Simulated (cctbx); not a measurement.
# Bonding in the diffraction of ZrO₂

ZrO₂, monoclinic, space group P2₁/c (No. 14); a = 5.170 Å, b = 5.242 Å, c = 5.353 Å and β = 99.6°. Static structure factors of the conventional cell, from a density by PBE in GPAW (a 550 eV cutoff and 4 × 4 × 4 k-points), are set against those of free spherical atoms at the same places. The geometry is the one relaxed with PBE.

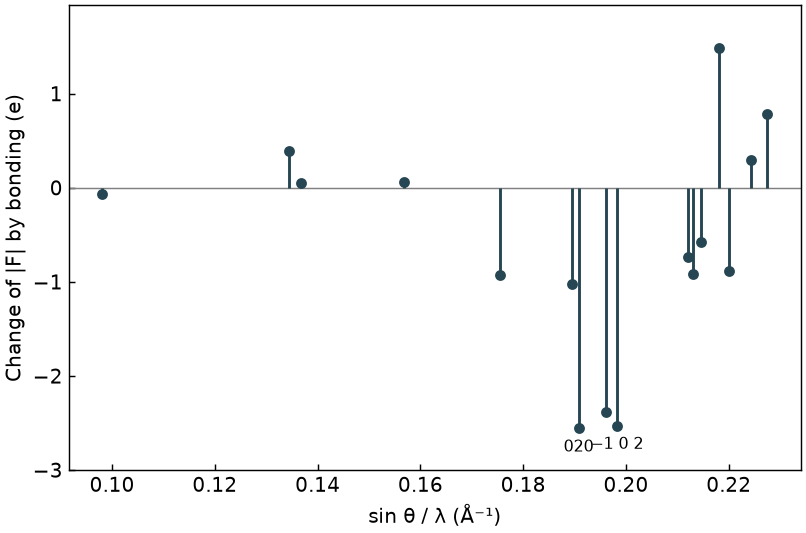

Among the reflections shown the largest change is on 020: |F| goes from 72.73 to 70.18 e, a change of −3.5 %.

| reflection | d (Å) | free atoms (e) | crystal (e) | change (e) |
| --- | --- | --- | --- | --- |
| 100 | 5.097 | 24.81 | 24.75 | −0.062 |
| 011 | 3.719 | 39.31 | 39.70 | 0.391 |
| 110 | 3.654 | 38.45 | 38.50 | 0.056 |
| −1 1 1 | 3.189 | 121.16 | 121.22 | 0.062 |
| 111 | 2.848 | 113.79 | 112.86 | −0.925 |
| 002 | 2.639 | 97.17 | 96.15 | −1.023 |
| 020 | 2.621 | 72.73 | 70.18 | −2.556 |
| 200 | 2.549 | 85.83 | 83.44 | −2.382 |

Values given without a source come from calculations.

Measured cost of this study's runs, whether or not they are used above (ZrO2), on shared hosts:

| program | run | level | atoms | k-mesh | cutoff | hardware | wall time |
| --- | --- | --- | --- | --- | --- | --- | --- |
| GPAW | SCF and density | PBE | 12 | 4×4×4 | 550 eV | 8 MPI ranks of Arm Neoverse N1 | 2.5 min |
| cctbx | structure factors | – | – | – | – | 1 thread of Arm Neoverse N1 | 0.52 s |

Each time is that of one step. Some steps read the files of earlier runs, which need not all be listed here.
